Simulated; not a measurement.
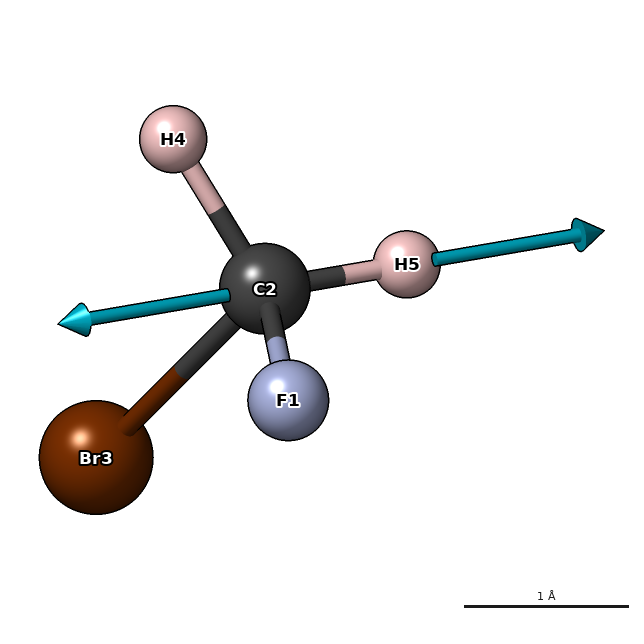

Arrows show the forces on the atoms, 0.2 Å of arrow for 1 eV/Å; forces under a tenth of the largest aren't drawn. Level of theory: PBE0-D4/def2-TZVP.

Question: Which bond do the forces act along most?

Answer: C2–H5, now 0.968 Å: the forces push its atoms apart, so a first step downhill lengthens it.

List the force components in the frame of the picture (x right, y up, z towards the viewer), in eV/Å.

```
atom     Fx     Fy     Fz
  F1   0.00   0.00   0.00
  C2  −5.23  −0.90   2.43
 Br3   0.00   0.00   0.00
  H4   0.00   0.00   0.00
  H5   5.23   0.90  −2.43
```

The run behind this (5 atoms in its input) took 8.5 s of wall time on 2 threads (processor not recorded). The program was a development build.
